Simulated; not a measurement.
**Single-point calculation, with input and output: C2H8FNSi**

- system: C2H8FNSi, SMILES CN[SiH](C)F
- method: RKS B3LYP-D3/aug-pcseg-2

The geometry comes from this level: PBE0-D4/def2-TZVP.

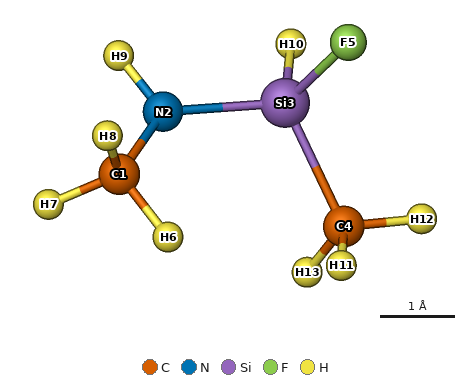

Fig. 1: The structure as given in the input (ball-and-stick view, seen at a tilt; atoms are numbered from 1 in the order of the input). Bond lengths as drawn: C–H 1.09 to 1.10 Å, C–N 1.45 Å, C–Si 1.85 Å, F–Si 1.61 Å, H–N 1.01 Å, H–Si 1.48 Å and N–Si 1.70 Å.

**Input file**
```yaml
crystal:
  periodic: [false, false, false]
  atoms:
    - {symbol: C, position_ang: [-1.787887, 0.142216, -0.366555]}
    - {symbol: N, position_ang: [-0.546809, -0.176794, -1.039992]}
    - {symbol: Si, position_ang: [1.024201, 0.136828, -0.473147]}
    - {symbol: C, position_ang: [1.209110, -0.322661, 1.313693]}
    - {symbol: F, position_ang: [1.439164, 1.690683, -0.571025]}
    - {symbol: H, position_ang: [-1.615310, 0.220156, 0.708738]}
    - {symbol: H, position_ang: [-2.532028, -0.645881, -0.515468]}
    - {symbol: H, position_ang: [-2.224350, 1.091742, -0.697600]}
    - {symbol: H, position_ang: [-0.657507, -0.343790, -2.027465]}
    - {symbol: H, position_ang: [1.948076, -0.582323, -1.383176]}
    - {symbol: H, position_ang: [0.548830, 0.271092, 1.950771]}
    - {symbol: H, position_ang: [2.233855, -0.137060, 1.643943]}
    - {symbol: H, position_ang: [0.981153, -1.378808, 1.472185]}
basis:
  gaussian: {orbitals: aug-pcseg-2}
hamiltonian: {xc: {name: B3LYP-D3}}
accuracy: high
output: {forces: true}
```

Run on 4 threads of Arm Neoverse V1, 23 GiB of memory available, shared host.

Launched with:
```bash
dft run in.yaml --threads 4 --pin off --events-out ev --progress --plain --max-ram 10444MiB
```

**Log**
```
Error: YAML parse error: error: line 19 column 19: hamiltonian.xc: no functional is named "B3LYP-D3"; the names, which are not case-sensitive, are SVWN5, SPW92, PBE, PBE0, PBEsol, revPBE, revPBE0, RPBE, rPW86-PBE, HSE06, wPBEh, LC-wPBE, HISS, HF, BLYP, B3LYP, B3LYP5, BHLYP, CAM-B3LYP, r2SCAN, r2SCANh, r2SCAN0, r2SCAN50, B97, wB97, wB97X, wB97X-V, B97M-V, wB97M-V, B2PLYP, B2GP-PLYP, PBE0-DH, PBE-QIDH
  --> <input>:19:19
   |
17 | basis:
18 |   gaussian: {orbitals: aug-pcseg-2}
19 | hamiltonian: {xc: {name: B3LYP-D3}}
   |                   ^ hamiltonian.xc: no functional is named "B3LYP-D3"; the names, which are not case-sensitive, are SVWN5, SPW92, PBE, PBE0, PBEsol, revPBE, revPBE0, RPBE, rPW86-PBE, HSE06, wPBEh, LC-wPBE, HISS, HF, BLYP, B3LYP, B3LYP5, BHLYP, CAM-B3LYP, r2SCAN, r2SCANh, r2SCAN0, r2SCAN50, B97, wB97, wB97X, wB97X-V, B97M-V, wB97M-V, B2PLYP, B2GP-PLYP, PBE0-DH, PBE-QIDH
20 | accuracy: high
21 | output: {forces: true}
   |
```

**Outcome**

| quantity | value |
| --- | --- |
| outcome | refused by the program |

**What went wrong**

This input holds a deliberate fault: method. The program refused the input: “YAML parse error: error: line 19 column 19: hamiltonian.xc: no functional is named "B3LYP-D3" …”

Timing: the run behind this (13 atoms in its input) lasted 0.05 s of wall time on 4 threads of Arm Neoverse V1. The machine was shared, and the program was a development build.
